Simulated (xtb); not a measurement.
Single-point calculation, with input and output: C3HCuN3O (charge −2)

System: C3HCuN3O, charge −2, multiplicity 2.
Method: GFN2-xTB (xtb 6.7.1 later snapshot).

The run did not end well. The geometry comes from this level: GFN1-xTB.

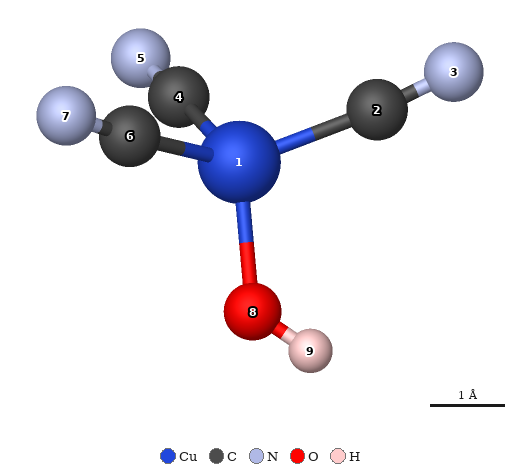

Fig. 1: The structure as given in the input (ball-and-stick view, seen at a tilt; atoms are numbered from 1 in the order of the input). Sticks mark near contacts.

## Input file (start.xyz)
```
9
start
Cu    -0.02993    -0.09309    -0.00504
C      1.82173    -0.23483     0.75026
N      2.87300    -0.22811     1.24340
C     -0.03398     1.81843    -0.55935
N     -0.07970     2.93683    -0.86339
C     -1.84022    -0.12452     0.86139
N     -2.86834    -0.07504     1.39873
O     -0.23978    -1.67095    -1.28921
H      0.39722    -2.32874    -1.53678
```

Hardware: 1 thread of Arm Neoverse N1, 16 GiB of memory available, shared host.

Command:
```bash
xtb start.xyz --gfn 2 --scc -c -2 -u 1 --iterations 8 > xtb.out
```

## What the program printed
```
* xtb version 6.7.1
   ID    Z sym.   atoms
    1   29 Cu     1
    2    6 C      2, 4, 6
    3    7 N      3, 5, 7
    4    8 O      8
    5    1 H      9

           -------------------------------------------------
          |                Calculation Setup                |
           -------------------------------------------------

          program call               : xtb start.xyz --gfn 2 --scc -c -2 -u 1 --iterations 8
          coordinate file            : start.xyz
          omp threads                :                     1

           -------------------------------------------------
          |                 G F N 2 - x T B                 |
           -------------------------------------------------

      * Hamiltonian:
        H0-scaling (s, p, d)           1.850000    2.230000    2.230000
        zeta-weighting                 0.500000
      * Dispersion:
        s8                             2.700000
        a1                             0.520000
        a2                             5.000000
        s9                             5.000000
      * Repulsion:
        kExp                           1.500000    1.000000
        rExp                           1.000000
      * Coulomb:
        alpha                          2.000000
        third order                    shell-resolved
        anisotropic                    true
        a3                             3.000000
        a5                             4.000000
        cn-shift                       1.200000
        cn-exp                         4.000000
        max-rad                        5.000000

          ...................................................
          :                      SETUP                      :
          :.................................................:
          :  # basis functions                  39          :
          :  # atomic orbitals                  38          :
          :  # shells                           18          :
          :  # electrons                        47          :
          :  max. iterations                     8          :
          :  Hamiltonian                  GFN2-xTB          :
          :  restarted?                      false          :
          :  GBSA solvation                  false          :
          :  PC potential                    false          :
          :  electronic temp.          300.0000000     K    :
          :  accuracy                    1.0000000          :
          :  -> integral cutoff          0.2500000E+02      :
          :  -> integral neglect         0.1000000E-07      :
          :  -> SCF convergence          0.1000000E-05 Eh   :
          :  -> wf. convergence          0.1000000E-03 e    :
          :  Broyden damping             0.4000000          :
          :  net charge                         -2          :
          :  unpaired electrons                  1          :
          ...................................................

 iter      E             dE          RMSdq      gap      omega  full diag
   1    -23.9021997 -0.239022E+02  0.104E+01    4.17       0.0  T
   2    -23.8934940  0.870574E-02  0.845E+00    2.61       1.0  T
   3    -24.0281361 -0.134642E+00  0.464E+00    3.35       1.0  T
   4    -24.0830107 -0.548746E-01  0.145E+00    3.14       1.0  T
   5    -24.0889065 -0.589581E-02  0.103E+00    3.04       1.0  T
   6    -24.0894790 -0.572454E-03  0.875E-01    3.08       1.0  T
   7    -24.0889875  0.491476E-03  0.750E-01    3.03       1.0  T
   8    -24.0902230 -0.123553E-02  0.370E-01    3.01       1.0  T

   *** convergence criteria cannot be satisfied within 8 iterations ***

         #    Occupation            Energy/Eh            Energy/eV
      -------------------------------------------------------------
         1        2.0000           -0.3301798              -8.9846
       ...           ...                  ...                  ...
        18        2.0000           -0.0687956              -1.8720
        19        2.0000           -0.0558952              -1.5210
        20        2.0000           -0.0480937              -1.3087
        21        2.0000           -0.0359747              -0.9789
        22        2.0000           -0.0320957              -0.8734
        23        2.0000           -0.0255386              -0.6949
        24        1.0000           -0.0026970              -0.0734 (HOMO)
        25                          0.1079399               2.9372 (LUMO)
        26                          0.1132603               3.0820
        27                          0.1154672               3.1420
        28                          0.1199258               3.2633
        29                          0.1223560               3.3295
       ...                                ...                  ...
        38                          1.3020964              35.4318
      -------------------------------------------------------------
                  HL-Gap            0.1106368 Eh            3.0106 eV
             Fermi-level            0.0192521 Eh            0.5239 eV

 SCC (total)                   0 d,  0 h,  0 min,  0.008 sec
 SCC setup                      ...        0 min,  0.000 sec (  1.172%)
 Dispersion                     ...        0 min,  0.000 sec (  0.766%)
 classical contributions        ...        0 min,  0.000 sec (  0.116%)
 integral evaluation            ...        0 min,  0.001 sec ( 16.558%)
 iterations                     ...        0 min,  0.004 sec ( 45.772%)
 molecular gradient             ...        0 min,  0.003 sec ( 32.971%)
 printout                       ...        0 min,  0.000 sec (  2.472%)

########################################################################
[ERROR] Program stopped due to fatal error
-3- Single point calculation terminated
-2- xtb_calculator_singlepoint: Electronic structure method terminated
-1- scf: Self consistent charge iterator did not converge
########################################################################
```

## Standard error
```
ERROR STOP
Error termination. Backtrace:
abnormal termination of xtb
```

## Outcome

- outcome: not converged
- electrons treated: 47
- basis functions: 39
- peak memory: 0.074 GiB

## What went wrong

Settings noted for this run: method = gfn2-xtb; task = energy; x = {"max_iter": 8}. The run did not converge. Its last values aren't those of a finished run. Also noted for this run: no spin polarisation: high-spin states lie too high.

Run time: the xtb run behind this (9 atoms in its input) lasted 0.04 s of wall time on one thread of Arm Neoverse N1. The machine was shared, so the time is rough.
